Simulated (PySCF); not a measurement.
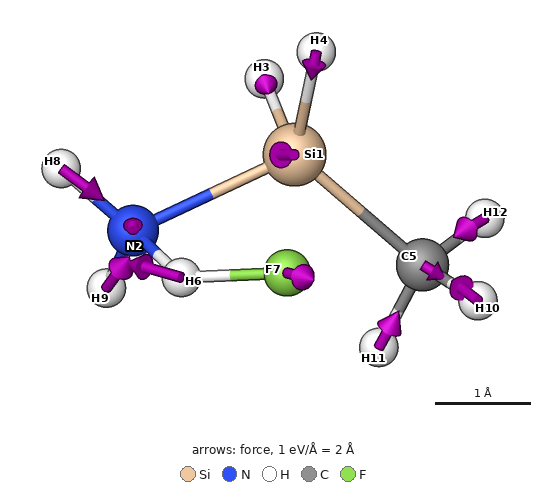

Starting geometry of CH8FNSi with the computed forces as purple arrows. Style: ball-and-stick. Shown at a tilt.

The reaction that was planned forms Si1–F7, N2–H6 and breaks Si1–N2, H6–F7 (atoms numbered from 1 in input order).

These are results of RKS PBE0-D4/def2-TZVP, partitioned rational-function steps on a Bofill-updated Hessian in PySCF, not measurements. 

**Is this structure relaxed? If not, where do the atoms go?**

It isn't relaxed: the largest force vector, on H6, is 0.38 eV/Å. The final displacements follow the starting forces only in part (cosine between the two patterns 0.39). H11 moves most after the best rigid fit: 0.074 Å. By element the largest moves are H 0.074 Å, F 0.055 Å, Si 0.029 Å, N 0.022 Å, C 0.009 Å. Some distances before and after: Si1–F7 2.107 → 2.174 Å, H6–F7 1.254 → 1.293 Å, N2–H6 1.172 → 1.146 Å, Si1–N2 1.889 → 1.866 Å. Bond angles that change, for instance: Si1–N2–H6 82.4° → 85.0°. The energy falls by 2.56 kJ/mol in 10 geometry steps. Cost: 6.7 min on 4 threads of Intel Xeon @ 2.50GHz, with other jobs on the host.
